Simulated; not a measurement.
## Errors in the atomisation enthalpy at 298 K

8 molecules, all hydrocarbons; the atomisation enthalpy at 298 K in kJ/mol, computed less measured. Shapes, held fixed at every level: PBE0-D4/def2-TZVP. Flexible molecules stand in one conformer, not always the lowest. Thermal terms are harmonic and unscaled (PBE0-D4/def2-TZVP); the spin-orbit lowering of the free atoms is taken from their spectra. Programs: an electronic-structure code. Measured values: Active Thermochemical Tables, CRC Handbook of Chemistry and Physics.

Levels: A = PBE-D4/def2-TZVPP; B = r2SCAN0-D4/def2-TZVPP; C = CCSD(T)/def2-SVP.

```json
{"molecule": "C3H3 (cyclopropenyl radical)", "from tabulated heats": "2318", "A": "+110", "B": "-7", "C": "-100"}
{"molecule": "C2H6 (ethane)", "from tabulated heats": "2826", "A": "+25", "B": "-20", "C": "-109"}
{"molecule": "C3H6 (propene)", "from tabulated heats": "3438", "A": "+63", "B": "-34", "C": "-136"}
{"molecule": "C4H6 (cyclobutene)", "from tabulated heats": "4019", "A": "+106", "B": "-45", "C": "-165"}
{"molecule": "C5H8 (1,2-pentadiene)", "from tabulated heats": "5188", "A": "+136", "B": "-48", "C": "-207"}
{"molecule": "C5H10 (1,1-dimethylcyclopropane)", "from tabulated heats": "5773", "A": "+116", "B": "-34", "C": "-214"}
{"molecule": "C6H10 (SMILES CC1CC=CC1)", "from tabulated heats": "6467", "A": "+156", "B": "-43", "C": "-235"}
{"molecule": "C6H10 (3-methylcyclopentene)", "from tabulated heats": "6474", "A": "+147", "B": "-52", "C": "-244"}
```

Task: Which level does best on this set, which worst, and which err to one side?

Result: 
```tsv
level	kind	mean error	mean absolute error	worst case
PBE-D4/def2-TZVPP	GGA	+107.4	107.4	C6H10 (SMILES CC1CC=CC1)
r2SCAN0-D4/def2-TZVPP	global hybrid	-35.4	35.4	C6H10 (3-methylcyclopentene)
CCSD(T)/def2-SVP	coupled cluster or CI	-176.2	176.2	C6H10 (3-methylcyclopentene)
```

On this set r2SCAN0-D4/def2-TZVPP has the smallest mean absolute error and CCSD(T)/def2-SVP the largest. PBE-D4/def2-TZVPP is too high in 8 of 8; r2SCAN0-D4/def2-TZVPP is too low in 8 of 8; CCSD(T)/def2-SVP is too low in 8 of 8. Heats of the atoms come from ATcT where it has them. The levels differ in basis as well as in method. The tabulated value of C6H10 (SMILES CC1CC=CC1) is in doubt (older tables, estimates, or at odds with other calculations) and kept here. Over the 7 molecules whose values aren't doubted the mean absolute errors are A 100.4; B 34.3; C 167.9. For PBE-D4/def2-TZVPP and r2SCAN0-D4/def2-TZVPP and CCSD(T)/def2-SVP the error tends to grow with the atomisation enthalpy. Correlated wave functions converge slowly with the basis. Open shells run unrestricted. The set is small.

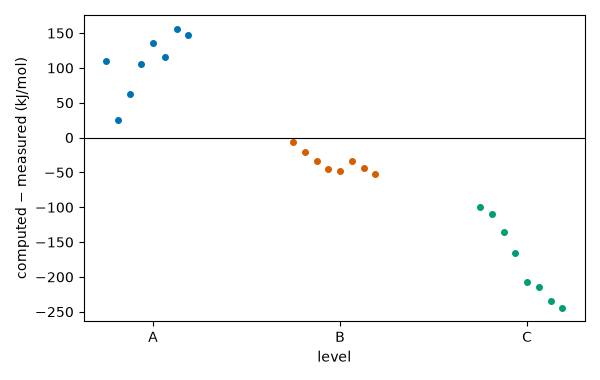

Errors of each level, one point a molecule.

Wall times with 6 to 16 atoms in the input: PBE-D4/def2-TZVPP single point (8 runs), 0.75 to 3.2 s each on 2 to 4 threads, plus one NVIDIA H100 GPU for 2 of the runs; CCSD(T)/def2-SVP single point (8 runs), 0.5 to 9 s each on 2 to 4 threads, plus one NVIDIA H100 GPU for 2 of the runs; r2SCAN0-D4/def2-TZVPP single point (8 runs), 0.95 to 6.5 s each on 2 to 4 threads, plus one NVIDIA H100 GPU for 2 of the runs; PBE0-D4/def2-TZVP vibrational analysis (8 runs), 20 s to 3.6 min each on 2 to 4 threads, plus one NVIDIA H100 GPU for 2 of the runs. They ran on 2 to 4 threads of various AMD EPYC and Arm Neoverse processors (where recorded), plus one NVIDIA H100 GPU for 8 of the runs. This isn't a like-for-like benchmark. Some hosts and some GPUs were shared with other jobs. The program was a development build.
